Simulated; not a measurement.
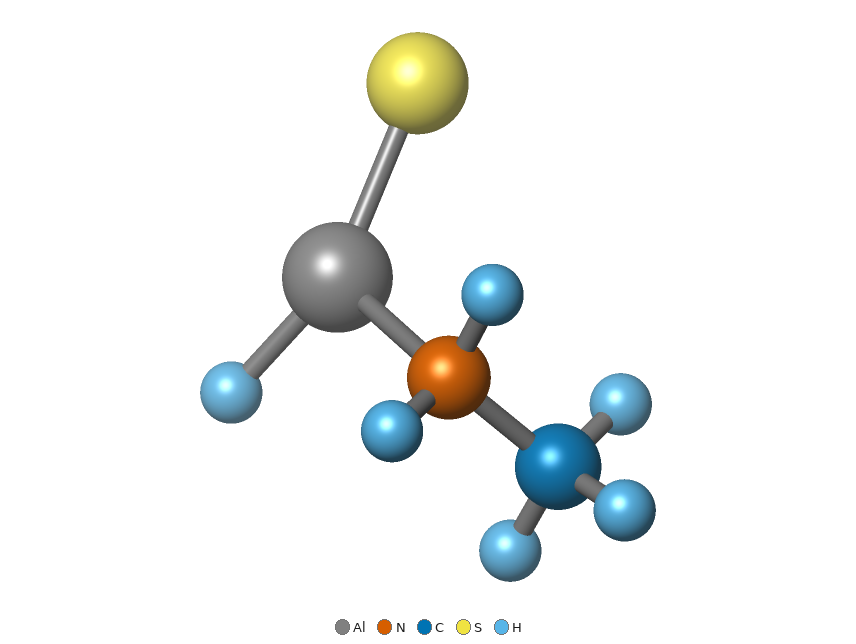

Every bond is drawn as one stick, whatever its order.

The geometry was computed by an optimisation with PBE0-D4/def2-TZVP.

> What is the molecular formula?

CH6AlNS, 10 atoms: 1 carbon, 6 hydrogen, 1 aluminium, 1 nitrogen and 1 sulfur.

> Give the symmetry (Schoenflies symbol).

C1.

The parts below concern this one geometry. Atoms keep their numbers from picture to picture.

**Geometry**

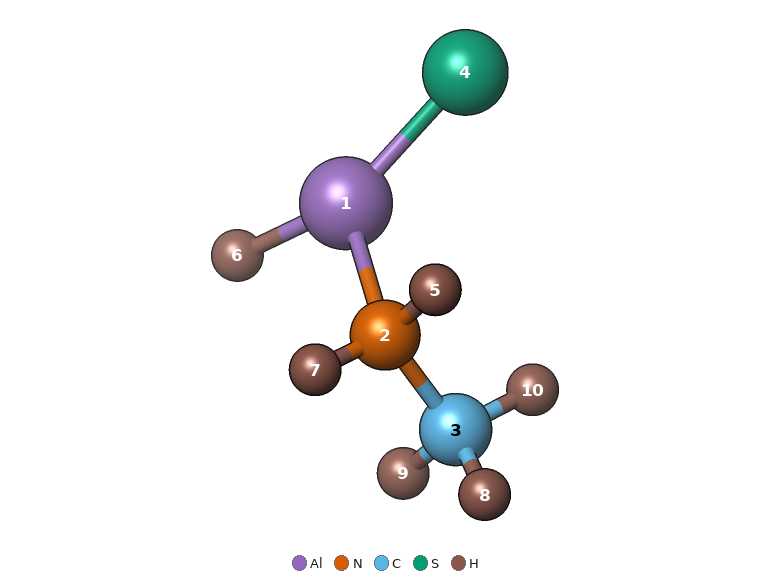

Numbered structure.

List the bonds and their lengths.

```json
{"bond": "Al1–N2", "length (Å)": "2.030"}
{"bond": "Al1–S4", "length (Å)": "2.035"}
{"bond": "Al1–H6", "length (Å)": "1.585"}
{"bond": "N2–C3", "length (Å)": "1.476"}
{"bond": "N2–H5", "length (Å)": "1.020"}
{"bond": "N2–H7", "length (Å)": "1.016"}
{"bond": "C3–H8", "length (Å)": "1.091"}
{"bond": "C3–H9", "length (Å)": "1.090"}
{"bond": "C3–H10", "length (Å)": "1.090"}
```

**Dipole moment**

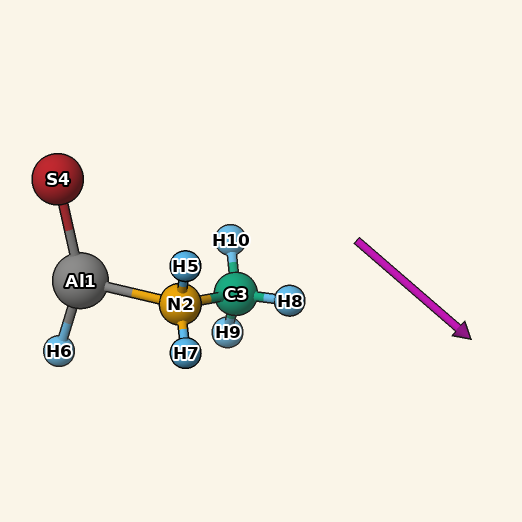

The arrow beside the molecule shows the direction of the dipole moment, from the negative to the positive end (its length means nothing). Level of theory: RKS PBE0-D4/def2-TZVP.

> Estimate the dipole moment.

8.27 D; it points from the side of S4 to the side of H8 (the outermost atoms at the two ends).

**Vibrations**

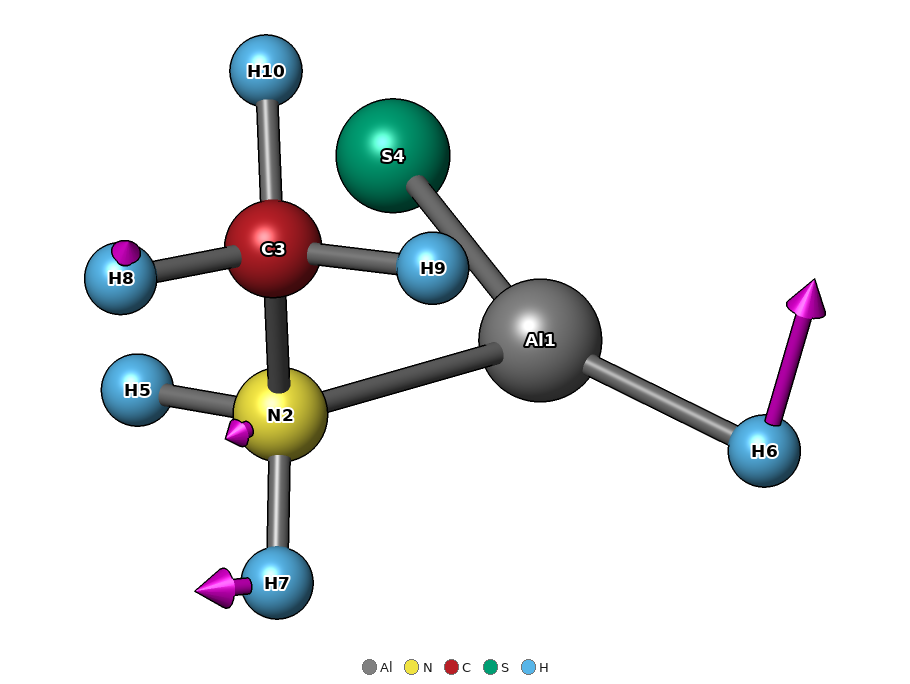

The arrows show one normal mode. Harmonic vibrations computed with RKS PBE0-D4/def2-TZVP at a stationary point of the same level.

> At what wavenumber does it lie?

423 cm⁻¹; it is mode 5 of 24 counted from the lowest.

**Electronic properties**

Level of theory: CCSD(T)/CBS estimate, frozen core: MP2 correlation extrapolated from def2-TZVPP and def2-QZVPP, CCSD(T) minus MP2 from the smaller set.

> Give the T1 diagnostic at this level.

0.013.

Wall-clock times with 10 atoms in the input, where recorded: PBE0-D4/def2-TZVP, 55 s; PBE0-D4/def2-TZVP vibrational analysis, 1.7 min. They ran on 4 threads of Arm Neoverse V1. Launch command: `dft run in.yaml --threads 4 --pin off --events-out ev --progress --plain --max-ram 9574MiB`. Each time covers all that its run computed. The hosts were shared, so the times are rough. The program was a development build.
